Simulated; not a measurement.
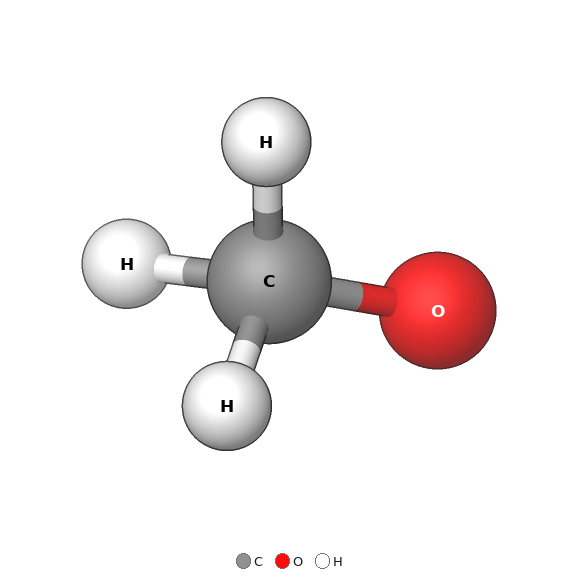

Rendered structure (ball-and-stick style). Every bond is drawn as one stick, whatever its order.

The species has charge −1 and is a spin singlet. The computed structure is the end point of a PBE0-D4/def2-TZVPD optimisation. No frequency run is at hand to confirm it as a minimum.

Question: Count the atoms of each element.

Answer: CH3O(-), 5 atoms: 1 carbon, 3 hydrogen and 1 oxygen.

Question: Count the bonded pairs by element.

Answer: 3 C–H, 1 C–O.

Question: How many sets of symmetry-equivalent atoms are there?

Answer: 3: 1 C, 1 O, 3 H.

Question: Give a SMILES string for it.

Answer: C[O-]

The PBE0-D4/def2-TZVPD relaxation behind this (5 atoms in its input) took 6 s of wall time on 2 threads of Arm Neoverse V1. The host was shared, so the time is rough. The program was a development build.
